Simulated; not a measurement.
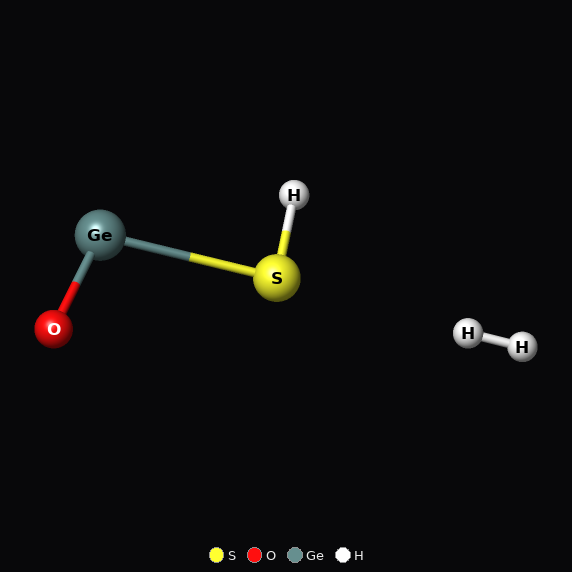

The picture comes from a calculation with the program.

State: charge −1, singlet.

Identify the structure.

The species is GeH3OS(-). Judged by distances it falls into 2 fragments: GeHOS, H2. All atoms lie on one plane. Coordination: 1 S bent; 1 Ge bent.

Run time: the run behind this (6 atoms in its input) took 69 s on 2 threads of Arm Neoverse V1. The host was shared, and the program was a development build.
